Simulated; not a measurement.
# C2H6S (dimethyl sulfide) at HSE06/def2-mTZVPP (accuracy low, xc omega 0.05)

Aim: the energy change on altering one bond length of C2H6S (dimethyl sulfide) at HSE06/def2-mTZVPP (accuracy low, xc omega 0.05), from 2 runs. 

The calculation is run with an electronic-structure code.

## 1. The system as given

C2H6S: 9 atoms, total charge 0, spin state singlet. As SMILES, `CSC`. The coordinates come from a PBE0-D4/def2-TZVP relaxation.

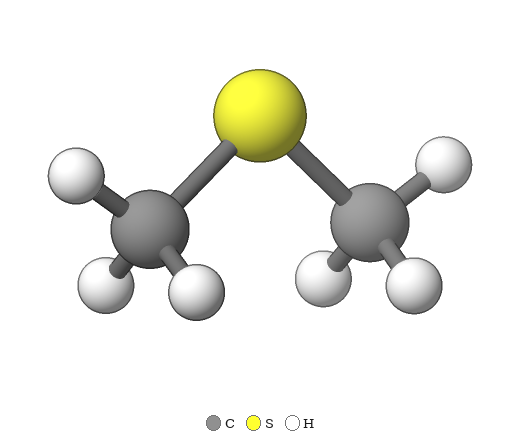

The structure, seen from a chosen angle (carbon grey, sulfur yellow, hydrogen white).

## 2. Energy and forces at HSE06/def2-mTZVPP (accuracy low, xc omega 0.05)

The input, molecule.yaml:

```yaml
basis:
  gaussian:
    orbitals: def2-mTZVPP.json
crystal:
  periodic: [false, false, false]
  atoms:
    - symbol: C
      position_ang: [-0.474900, 1.046900, -0.732500]
    - symbol: S
      position_ang: [0.826500, -0.185400, -0.836000]
    - symbol: C
      position_ang: [0.522600, -1.063400, 0.700100]
    - symbol: H
      position_ang: [-1.461300, 0.579200, -0.706700]
    - symbol: H
      position_ang: [-0.404700, 1.666000, -1.627400]
    - symbol: H
      position_ang: [-0.347400, 1.684100, 0.145100]
    - symbol: H
      position_ang: [-0.474300, -1.508800, 0.710500]
    - symbol: H
      position_ang: [1.262800, -1.861300, 0.767400]
    - symbol: H
      position_ang: [0.639300, -0.403800, 1.562500]
hamiltonian:
  xc: {name: HSE06, parameters: {omega: 0.05/bohr}}
accuracy: low
output:
  forces: true
  orbitals: {seedname: orbitals}
```

The basis set def2-mTZVPP is read from a file made from the Basis Set Exchange's data (not shown).

On the command line:

```sh
$ dft run molecule.yaml --threads 1 --pin off --max-ram 2610MiB --events-out events.jsonl --progress --plain --runs-dir runs
```

The log of the run (excerpt; [...] marks lines left out):

```text
Warning: RAYON_NUM_THREADS=1 ignored (pool sized by the plan → 1); use --threads N
Functional definition: HSE06
  name "HSE06"
[...]
  with omega = 0.05/bohr from the input
885 factors; integrals over basis functions are off by at most 1.2e-3 eV
40 factors; integrals over basis functions are off by at most 1.3e-7 eV
[...]
mean field -13001.39388672 eV, -477.7924126758 hartree, gradient 5.8e-5 eV, S^2 0.000000; 0 other end points of the search recorded, 0 dependent functions left out
[...]
reference -13001.39391680 eV, -477.7924137810 hartree; 17, 17 occupied and 78, 78 virtual orbitals, 885 factors
Total energy: -13001.39391680 eV, -477.7924137810 hartree
Atom 0 at    -0.474900     1.046900    -0.732500 Å, force    -0.191112     0.183601     0.012974 eV/Å
Atom 1 at     0.826500    -0.185400    -0.836000 Å, force     0.265988    -0.058291    -0.271584 eV/Å
Atom 2 at     0.522600    -1.063400     0.700100 Å, force    -0.040989    -0.131583     0.226716 eV/Å
Atom 3 at    -1.461300     0.579200    -0.706700 Å, force    -0.019040    -0.001323    -0.003059 eV/Å
Atom 4 at    -0.404700     1.666000    -1.627400 Å, force    -0.010960     0.020774    -0.012454 eV/Å
Atom 5 at    -0.347400     1.684100     0.145100 Å, force    -0.001342     0.015554     0.009596 eV/Å
Atom 6 at    -0.474300    -1.508800     0.710500 Å, force    -0.014993    -0.013304     0.004912 eV/Å
Atom 7 at     1.262800    -1.861300     0.767400 Å, force     0.008394    -0.019922     0.015096 eV/Å
Atom 8 at     0.639300    -0.403800     1.562500 Å, force     0.004054     0.004493     0.017802 eV/Å
Dipole moment:    -0.240551     0.053076     0.245686 e Å
```

Wall time 1.9 s (1 thread of Intel Xeon 6975P-C (Granite Rapids), shared host).

## 3. The distorted shape

The input, molecule.yaml:

```yaml
basis:
  gaussian:
    orbitals: def2-mTZVPP.json
crystal:
  periodic: [false, false, false]
  atoms:
    - symbol: C
      position_ang: [-0.573514, 1.000142, -0.729921]
    - symbol: S
      position_ang: [0.727886, -0.232158, -0.833421]
    - symbol: C
      position_ang: [0.423986, -1.110158, 0.702679]
    - symbol: H
      position_ang: [-1.461300, 0.579200, -0.706700]
    - symbol: H
      position_ang: [-0.503314, 1.619242, -1.624821]
    - symbol: H
      position_ang: [-0.446014, 1.637342, 0.147679]
    - symbol: H
      position_ang: [-0.572914, -1.555558, 0.713079]
    - symbol: H
      position_ang: [1.164186, -1.908058, 0.769979]
    - symbol: H
      position_ang: [0.540686, -0.450558, 1.565079]
hamiltonian:
  xc: {name: HSE06, parameters: {omega: 0.05/bohr}}
accuracy: low
output:
  forces: true
  orbitals: {seedname: orbitals}
```

The basis set def2-mTZVPP is read from a file made from the Basis Set Exchange's data (not shown).

On the command line:

```sh
$ dft run molecule.yaml --threads 1 --pin off --max-ram 2610MiB --events-out events.jsonl --progress --plain --runs-dir runs
```

The log of the run (excerpt; [...] marks lines left out):

```text
Warning: RAYON_NUM_THREADS=1 ignored (pool sized by the plan → 1); use --threads N
[... 2 set-up lines as earlier in the session ...]
[...]
  with omega = 0.05/bohr from the input
883 factors; integrals over basis functions are off by at most 1.2e-3 eV
40 factors; integrals over basis functions are off by at most 1.3e-7 eV
[...]
mean field -13001.14482154 eV, -477.7832596992 hartree, gradient 4.0e-5 eV, S^2 0.000000; 0 other end points of the search recorded, 0 dependent functions left out
[...]
reference -13001.14485171 eV, -477.7832608079 hartree; 17, 17 occupied and 78, 78 virtual orbitals, 883 factors
Total energy: -13001.14485171 eV, -477.7832608079 hartree
Atom 0 at    -0.573514     1.000142    -0.729921 Å, force     4.143090     2.357898    -0.088667 eV/Å
Atom 1 at     0.727886    -0.232158    -0.833421 Å, force     0.327755    -0.078328    -0.292107 eV/Å
Atom 2 at     0.423986    -1.110158     0.702679 Å, force    -0.061425    -0.134367     0.228468 eV/Å
Atom 3 at    -1.461300     0.579200    -0.706700 Å, force    -4.547719    -2.219116     0.107603 eV/Å
Atom 4 at    -0.503314     1.619242    -1.624821 Å, force     0.059161     0.051605     0.002651 eV/Å
Atom 5 at    -0.446014     1.637342     0.147679 Å, force     0.074377     0.056260    -0.006696 eV/Å
Atom 6 at    -0.572914    -1.555558     0.713079 Å, force    -0.007911    -0.020170     0.015082 eV/Å
Atom 7 at     1.164186    -1.908058     0.769979 Å, force     0.005943    -0.019744     0.013917 eV/Å
Atom 8 at     0.540686    -0.450558     1.565079 Å, force     0.006730     0.005963     0.019749 eV/Å
Dipole moment:    -0.250064     0.055872     0.246082 e Å
```

Run time: 1.9 s. Hardware: 1 thread of Intel Xeon 6975P-C (Granite Rapids), shared host.

## 4. Summary of results

Level: HSE06/def2-mTZVPP (accuracy low, xc omega 0.05).

| quantity | value |
| --- | --- |
| first shape: total energy | -477.79241 Eh |
| first shape: dipole moment | 1.67 D |
| first shape: HOMO energy | -5.98 eV |
| first shape: LUMO energy | 1.22 eV |
| first shape: HOMO–LUMO gap | 7.20 eV |
| first shape: largest force on an atom | 0.385 eV/Å |
| distorted shape: total energy | -477.78326 Eh |
| distorted shape: dipole moment | 1.71 D |
| distorted shape: HOMO energy | -5.98 eV |
| distorted shape: LUMO energy | 1.25 eV |
| distorted shape: HOMO–LUMO gap | 7.24 eV |
| distorted shape: largest force on an atom | 5.061 eV/Å |
| energy change with the C1–H4 bond shortened from 1.092 to 0.983 Å | 0.249 eV |

In words: With the C1–H4 bond shortened from 1.092 to 0.983 Å the energy rises by 0.25 eV (24.0 kJ/mol). The first shape isn't relaxed at this level, so the change isn't measured from a minimum. The largest force (first shape) is 0.38 eV/Å: the shape isn't a stationary point for this species at this level. Mulliken charges (first shape) run from -0.46 on C3 to +0.17 on H5; they depend strongly on the basis. The accuracy setting (first shape) is loose, so the last digits carry no meaning. Mulliken charges (distorted shape) run from -0.46 on C3 to +0.17 on H4; they depend strongly on the basis. The accuracy setting (distorted shape) is loose, so the last digits carry no meaning.
